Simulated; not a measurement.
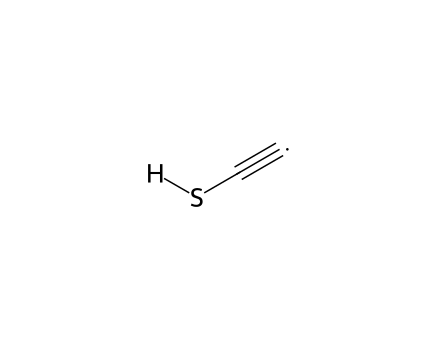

Figure made from data computed with an electronic-structure code.

A structural formula. Charge 0, doublet.

Q: Give its SMILES.

A: [C]#CS

Q: Give the formula, hydrogens included.

A: C2HS.

The PBE0-D4/def2-TZVP relaxation behind this (4 atoms in its input) took 44 s of wall time on 2 threads of Intel Xeon Platinum 8259CL. The host was shared, so the time is rough. The program was a development build.
